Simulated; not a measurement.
## AlNH2: geometry relaxation

System: AlNH2.
Method: wB97X-V/def2-SVP, RKS.

Figures and captions count atoms from 1; the log counts them from 0 in places.

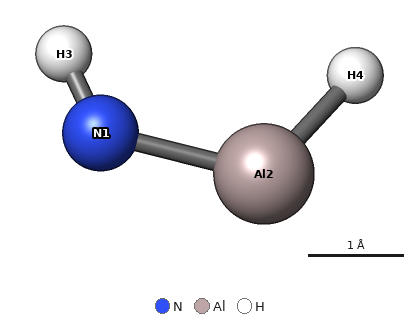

Fig. 1: The starting structure (ball-and-stick view, seen at a tilt; atoms are numbered from 1 in the order of the input). Sticks mark near contacts. Bond lengths as drawn: Al–H 1.60 Å, Al–N 1.77 Å and H–N 1.01 Å.

**The input**
```yaml
basis:
  gaussian: {orbitals: def2-SVP}
crystal:
  periodic: [false, false, false]
  atoms:
    - {symbol: "N", position_ang: [-0.116600, -0.660800, 0.175100]}
    - {symbol: Al, position_ang: [0.836600, 0.833900, 0.120800]}
    - {symbol: H, position_ang: [-1.010300, -0.782800, -0.277400]}
    - {symbol: H, position_ang: [0.191800, 2.041400, -0.715400]}
relax: {}
hamiltonian: {xc: {name: wB97X-V}}
```

Run as:
```bash
dft run run.yaml --threads 1 --pin off --max-ram 3480MiB --events-out events.jsonl --progress --plain --runs-dir runs
```

**Output**
```
The last accepted step is kept in runs//last_step.txt (removed where the run ends without a failure and the disk answers)
Functional definition: wB97X-V
  name "wB97X-V"
  parameter omega = 0.3/bohr
  parameter cx = 0.167
  parameter cx1 = 0.603
  parameter cx2 = 1.194
  parameter css0 = 0.556
  parameter css1 = -0.257
  parameter cos0 = 1.219
  parameter cos1 = -1.850
  parameter b = 6.0
  parameter c = 0.01
  exchange = spin_sum(e_x_unif_sr(omega)*poly(b97_u_x, 1 - cx, cx1, cx2)) + cx*exact_x_sr(omega) + exact_x_lr(omega)
  correlation = spin_sum(e_c_pw_same_spin*poly(b97_u_same, css0, css1))
      + integral(e_c_pw_opposite_spin*poly(b97_u_opposite, cos0, cos1)) + vv10(b, c)
438 factors; integrals over basis functions are off by at most 3.4e-4 eV
138 factors; integrals over basis functions are off by at most 1.6e-6 eV
mean field evaluation 1: about -8100.6825 eV, gradient 6.2e1 eV
mean field evaluation 2: about -8038.8245 eV, gradient 1.3e2 eV
mean field evaluation 4: about -8110.6541 eV, gradient 3.4e0 eV
mean field evaluation 8: about -8110.7179 eV, gradient 3.0e-1 eV
mean field evaluation 16: about -8110.7194 eV, gradient 4.5e-4 eV
mean field -8110.71943349 eV, -298.0634415378 hartree, gradient 1.6e-5 eV, S^2 0.000000; 2 other end points of the search recorded, 0 dependent functions left out
the calculation of the forces begins
reference -8110.71943205 eV, -298.0634414849 hartree; 11, 11 occupied and 31, 31 virtual orbitals, 438 factors
relax step   1: F+E_penalty+E_count = -8110.71943349 eV  Δ(F+E_penalty+E_count) = +0.000e0 eV  max|allowed force component| = 4.098e0 eV/Å  Δτ_max = 0.0000 Å  (53 SCF iters, accepted)
these checks for a lower state are left out or cut short: starts, cluster_reference, orbital_swaps, neighbouring_geometries, increment
438 factors; integrals over basis functions are off by at most 2.4e-4 eV
138 factors; integrals over basis functions are off by at most 1.8e-6 eV
mean field evaluation 32: about -8111.6049 eV, gradient 1.1e-5 eV
mean field -8111.60486131 eV, -298.0959804100 hartree, gradient 1.1e-5 eV, S^2 0.000000; 0 other end points of the search recorded, 0 dependent functions left out
the calculation of the forces begins
reference -8111.60485982 eV, -298.0959803553 hartree; 11, 11 occupied and 31, 31 virtual orbitals, 438 factors
relax step   2: F+E_penalty+E_count = -8111.60486131 eV  Δ(F+E_penalty+E_count) = -8.854e-1 eV  max|allowed force component| = 2.363e0 eV/Å  Δτ_max = 0.1937 Å  (42 SCF iters, accepted)
these checks for a lower state are left out or cut short: starts, cluster_reference, orbital_swaps, neighbouring_geometries, increment
438 factors; integrals over basis functions are off by at most 2.2e-4 eV
138 factors; integrals over basis functions are off by at most 1.8e-6 eV
mean field -8112.11114022 eV, -298.1145858167 hartree, gradient 8.2e-6 eV, S^2 0.000000; 0 other end points of the search recorded, 0 dependent functions left out
the calculation of the forces begins
reference -8112.11113872 eV, -298.1145857616 hartree; 11, 11 occupied and 31, 31 virtual orbitals, 438 factors
relax step   3: F+E_penalty+E_count = -8112.11114022 eV  Δ(F+E_penalty+E_count) = -5.063e-1 eV  max|allowed force component| = 9.143e-1 eV/Å  Δτ_max = 0.1947 Å  (33 SCF iters, accepted)
these checks for a lower state are left out or cut short: starts, cluster_reference, orbital_swaps, neighbouring_geometries, increment
438 factors; integrals over basis functions are off by at most 2.2e-4 eV
138 factors; integrals over basis functions are off by at most 1.8e-6 eV
mean field -8112.38245902 eV, -298.1245565988 hartree, gradient 2.0e-5 eV, S^2 0.000000; 0 other end points of the search recorded, 0 dependent functions left out
the calculation of the forces begins
reference -8112.38245753 eV, -298.1245565438 hartree; 11, 11 occupied and 31, 31 virtual orbitals, 438 factors
relax step   4: F+E_penalty+E_count = -8112.38245902 eV  Δ(F+E_penalty+E_count) = -2.713e-1 eV  max|allowed force component| = 5.859e-1 eV/Å  Δτ_max = 0.1963 Å  (30 SCF iters, accepted)
these checks for a lower state are left out or cut short: starts, cluster_reference, orbital_swaps, neighbouring_geometries, increment
438 factors; integrals over basis functions are off by at most 2.1e-4 eV
138 factors; integrals over basis functions are off by at most 1.7e-6 eV
mean field -8112.54272026 eV, -298.1304460906 hartree, gradient 2.7e-5 eV, S^2 0.000000; 0 other end points of the search recorded, 0 dependent functions left out
the calculation of the forces begins
reference -8112.54271877 eV, -298.1304460357 hartree; 11, 11 occupied and 31, 31 virtual orbitals, 438 factors
relax step   5: F+E_penalty+E_count = -8112.54272026 eV  Δ(F+E_penalty+E_count) = -1.603e-1 eV  max|allowed force component| = 7.822e-1 eV/Å  Δτ_max = 0.1438 Å  (29 SCF iters, accepted)
these checks for a lower state are left out or cut short: starts, cluster_reference, orbital_swaps, neighbouring_geometries, increment
438 factors; integrals over basis functions are off by at most 2.9e-4 eV
138 factors; integrals over basis functions are off by at most 1.8e-6 eV
mean field -8112.56417335 eV, -298.1312344770 hartree, gradient 1.9e-5 eV, S^2 0.000000; 0 other end points of the search recorded, 0 dependent functions left out
the calculation of the forces begins
reference -8112.56417186 eV, -298.1312344223 hartree; 11, 11 occupied and 31, 31 virtual orbitals, 438 factors
relax step   6: F+E_penalty+E_count = -8112.56417335 eV  Δ(F+E_penalty+E_count) = -2.145e-2 eV  max|allowed force component| = 2.199e0 eV/Å  Δτ_max = 0.1943 Å  (31 SCF iters, accepted)
these checks for a lower state are left out or cut short: starts, cluster_reference, orbital_swaps, neighbouring_geometries, increment
438 factors; integrals over basis functions are off by at most 2.8e-4 eV
138 factors; integrals over basis functions are off by at most 2.0e-6 eV
mean field evaluation 64: about -8112.7469 eV, gradient 1.6e-2 eV
mean field -8112.74686246 eV, -298.1379481781 hartree, gradient 2.1e-5 eV, S^2 0.000000; 0 other end points of the search recorded, 0 dependent functions left out
the calculation of the forces begins
reference -8112.74686099 eV, -298.1379481241 hartree; 11, 11 occupied and 31, 31 virtual orbitals, 438 factors
relax step   7: F+E_penalty+E_count = -8112.74686246 eV  Δ(F+E_penalty+E_count) = -1.827e-1 eV  max|allowed force component| = 1.321e0 eV/Å  Δτ_max = 0.1997 Å  (31 SCF iters, accepted)
these checks for a lower state are left out or cut short: starts, cluster_reference, orbital_swaps, neighbouring_geometries, increment
438 factors; integrals over basis functions are off by at most 3.2e-4 eV
138 factors; integrals over basis functions are off by at most 2.2e-6 eV
mean field -8112.76598115 eV, -298.1386507770 hartree, gradient 1.4e-5 eV, S^2 0.000000; 0 other end points of the search recorded, 0 dependent functions left out
the calculation of the forces begins
reference -8112.76597967 eV, -298.1386507226 hartree; 11, 11 occupied and 31, 31 virtual orbitals, 438 factors
relax step   8: F+E_penalty+E_count = -8112.76598115 eV  Δ(F+E_penalty+E_count) = -1.912e-2 eV  max|allowed force component| = 1.650e-1 eV/Å  Δτ_max = 0.0763 Å  (29 SCF iters, accepted)
these checks for a lower state are left out or cut short: starts, cluster_reference, orbital_swaps, neighbouring_geometries, increment
438 factors; integrals over basis functions are off by at most 3.4e-4 eV
138 factors; integrals over basis functions are off by at most 2.3e-6 eV
mean field -8112.76813503 eV, -298.1387299305 hartree, gradient 1.2e-5 eV, S^2 0.000000; 0 other end points of the search recorded, 0 dependent functions left out
the calculation of the forces begins
reference -8112.76813355 eV, -298.1387298762 hartree; 11, 11 occupied and 31, 31 virtual orbitals, 438 factors
relax step   9: F+E_penalty+E_count = -8112.76813503 eV  Δ(F+E_penalty+E_count) = -2.154e-3 eV  max|allowed force component| = 4.501e-2 eV/Å  Δτ_max = 0.0244 Å  (26 SCF iters, accepted)
these checks for a lower state are left out or cut short: starts, cluster_reference, orbital_swaps, neighbouring_geometries, increment
438 factors; integrals over basis functions are off by at most 3.3e-4 eV
138 factors; integrals over basis functions are off by at most 2.3e-6 eV
mean field -8112.76826298 eV, -298.1387346329 hartree, gradient 8.1e-6 eV, S^2 0.000000; 0 other end points of the search recorded, 0 dependent functions left out
the calculation of the forces begins
reference -8112.76826151 eV, -298.1387345785 hartree; 11, 11 occupied and 31, 31 virtual orbitals, 438 factors
relax step  10: F+E_penalty+E_count = -8112.76826298 eV  Δ(F+E_penalty+E_count) = -1.280e-4 eV  max|allowed force component| = 8.792e-4 eV/Å  Δτ_max = 0.0067 Å  (26 SCF iters, accepted)
438 factors; integrals over basis functions are off by at most 3.3e-4 eV
138 factors; integrals over basis functions are off by at most 2.3e-6 eV
mean field evaluation 96: about -8112.7683 eV, gradient 4.9e-4 eV
```

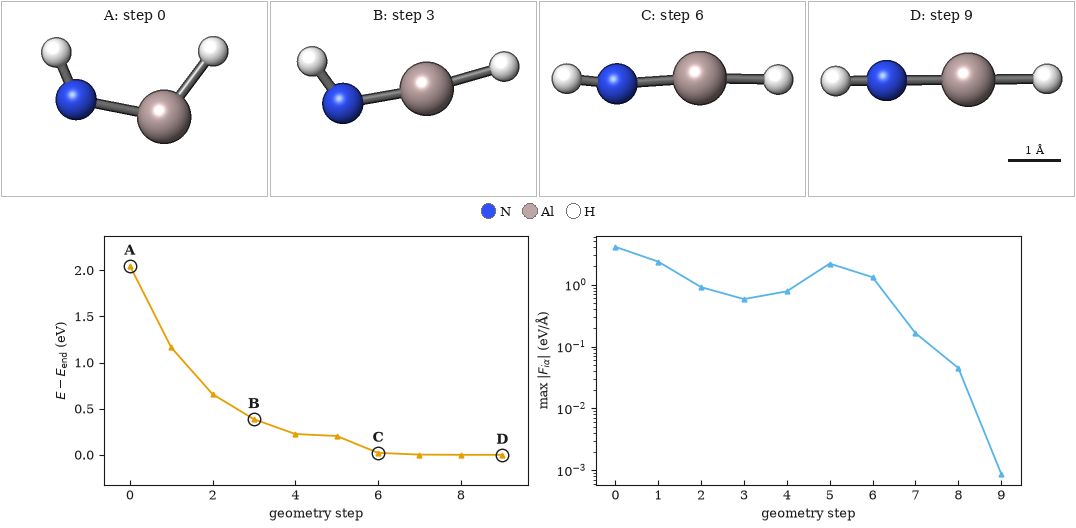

Fig. 2: Frames of the relaxation (ball-and-stick view, seen on its broad side) above the curves, on which the letters mark them (the first geometry is step 0 here and step 1 in the log).

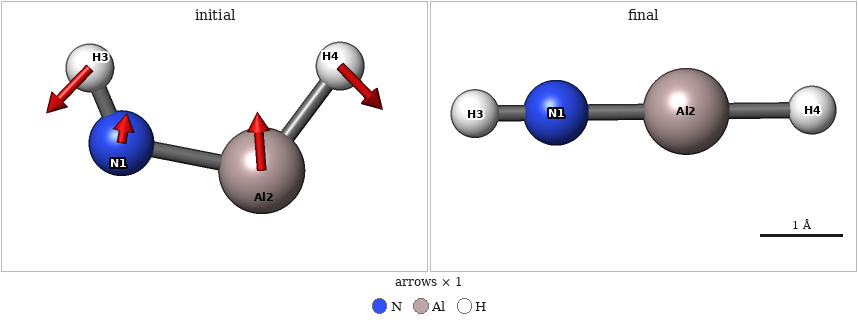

Fig. 3: Before (left) and after (right) the relaxation, at one scale (ball-and-stick view, seen on its broad side). The red arrows give the displacements, at true length. Over 9 geometry steps the energy falls by 2.049 eV. The largest force component goes from 4.1 to 0.00088 eV/Å. H3 moves most after the best rigid fit: 0.78 Å. By element the largest moves are H 0.78 Å, Al 0.73 Å, N 0.38 Å. Distances before and after: N1–Al2 1.774 → 1.613 Å, Al2–H4 1.604 → 1.560 Å, N1–H3 1.009 → 1.004 Å. Among the angles that change: N1–Al2–H4 115.7° → 180.0°, Al2–N1–H3 124.3° → 180.0°. (Atoms are counted from 1 in the order of the input.)

```
mean field -8112.76826298 eV, -298.1387346329 hartree, gradient 8.1e-6 eV, S^2 0.000000; 1 other end points of the search recorded, 0 dependent functions left out
the calculation of the forces begins
reference -8112.76826151 eV, -298.1387345785 hartree; 11, 11 occupied and 31, 31 virtual orbitals, 438 factors
Total energy: -8112.76826151 eV, -298.1387345785 hartree
Atom 0 at    -0.381176    -0.506513    -0.033781 Å, force    -0.000591    -0.000424    -0.000169 eV/Å
Atom 1 at     0.226992     0.968387    -0.273506 Å, force     0.000879     0.000629     0.000250 eV/Å
Atom 2 at    -0.760194    -1.424101     0.114986 Å, force     0.000024    -0.000148     0.000073 eV/Å
Atom 3 at     0.815878     2.393928    -0.504598 Å, force    -0.000312    -0.000057    -0.000154 eV/Å
Dipole moment:     0.155178     0.377159    -0.061497 e Å
```

**Trajectory as extended XYZ (Å, eV, eV/Å), 10 frames, from step=1 to step=10**
```
4
Properties=species:S:1:pos:R:3:forces:R:3 step=1 energy=-8110.71943
N    -0.1166   -0.6608    0.1751    3.2462   3.0224   0.6288
Al    0.8366    0.8339    0.1208   -4.0975  -3.2620  -1.0113
H    -1.0103   -0.7828   -0.2774   -0.4098  -0.3068  -0.1089
H     0.1918    2.0414   -0.7154    1.2612   0.5464   0.4913
4
Properties=species:S:1:pos:R:3:forces:R:3 step=2 energy=-8111.60486
N    -0.0936   -0.6914    0.2000    1.2328   1.1249   0.2479
Al    0.6743    0.8139    0.0378   -2.3632  -1.1240  -0.8812
H    -0.9994   -0.8764   -0.2345    0.1039  -0.1818   0.1297
H     0.3202    2.1856   -0.7002    1.0264   0.1809   0.5036
4
Properties=species:S:1:pos:R:3:forces:R:3 step=3 energy=-8112.11114
N    -0.0739   -0.7107    0.2187    0.1159  -0.0582   0.0878
Al    0.5055    0.8195   -0.0590   -0.9143   0.3266  -0.6405
H    -0.9797   -0.9564   -0.1920    0.1633  -0.2877   0.2046
H     0.4497    2.2793   -0.6646    0.6351   0.0193   0.3481
4
Properties=species:S:1:pos:R:3:forces:R:3 step=4 energy=-8112.38246
N    -0.0685   -0.7202    0.2255   -0.1532   0.5859  -0.3164
Al    0.3451    0.8601   -0.1648   -0.4406  -0.1268  -0.1968
H    -0.9652   -1.0702   -0.1391    0.3317  -0.2252   0.2744
H     0.5900    2.3620   -0.6185    0.2621  -0.2340   0.2388
4
Properties=species:S:1:pos:R:3:forces:R:3 step=5 energy=-8112.54272
N    -0.1083   -0.6596    0.1793    0.0850   0.7822  -0.2602
Al    0.2544    0.9105   -0.2354   -0.2287  -0.4127   0.0344
H    -0.9307   -1.1925   -0.0717   -0.0518  -0.4356   0.1424
H     0.6861    2.3733   -0.5692    0.1954   0.0661   0.0834
4
Properties=species:S:1:pos:R:3:forces:R:3 step=6 energy=-8112.56417
N    -0.1664   -0.5723    0.1124   -2.1987  -2.1936  -0.3684
Al    0.1710    0.9688   -0.3050    0.2020   0.4250  -0.0541
H    -0.8995   -1.3644    0.0135    2.0372   1.9274   0.3827
H     0.7963    2.3996   -0.5178   -0.0405  -0.1589   0.0398
4
Properties=species:S:1:pos:R:3:forces:R:3 step=7 energy=-8112.74686
N    -0.3303   -0.5333    0.0053    0.4321   1.3209  -0.2778
Al    0.2044    0.9860   -0.2931   -0.3903  -1.1500   0.2339
H    -0.7916   -1.4142    0.0935   -0.1048  -0.3075   0.0623
H     0.8190    2.3932   -0.5025    0.0630   0.1365  -0.0184
4
Properties=species:S:1:pos:R:3:forces:R:3 step=8 energy=-8112.76598
N    -0.3857   -0.5030   -0.0377   -0.0443  -0.1544   0.0359
Al    0.2013    0.9740   -0.2901    0.1235   0.1650   0.0042
H    -0.7456   -1.4253    0.1236   -0.0456  -0.0275  -0.0147
H     0.8315    2.3860   -0.4928   -0.0336   0.0169  -0.0254
4
Properties=species:S:1:pos:R:3:forces:R:3 step=9 energy=-8112.76814
N    -0.3767   -0.5083   -0.0306   -0.0028   0.0181  -0.0087
Al    0.2218    0.9706   -0.2773   -0.0066  -0.0450   0.0140
H    -0.7621   -1.4246    0.1141    0.0156   0.0300  -0.0030
H     0.8185    2.3940   -0.5032   -0.0063  -0.0031  -0.0023
4
Properties=species:S:1:pos:R:3:forces:R:3 step=10 energy=-8112.76826
N    -0.3812   -0.5065   -0.0338   -0.0006  -0.0004  -0.0002
Al    0.2270    0.9684   -0.2735    0.0009   0.0006   0.0003
H    -0.7602   -1.4241    0.1150    0.0000  -0.0001   0.0001
H     0.8159    2.3939   -0.5046   -0.0003  -0.0001  -0.0002
```

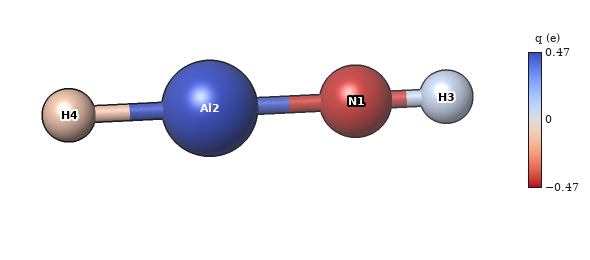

Fig. 4: Mulliken charges, as the colour of each atom (ball-and-stick view, seen at a tilt; atoms are numbered from 1 in the order of the input). By element: N −0.42, Al +0.44 and H −0.11 to +0.08 e.

**Results in brief**

| quantity | value |
| --- | --- |
| outcome | converged |
| total energy | −298.138735 hartree |
| basis functions | 42 |
| largest force | 0.001 eV/Å |
| SCF solution under orbital rotations | stable |
| dipole moment | 1.98 D |
| hardware | 1 thread of Arm Neoverse V2, 112 GiB of memory available, shared host |
| wall time | 27 s |
| peak memory | 0.13 GiB |
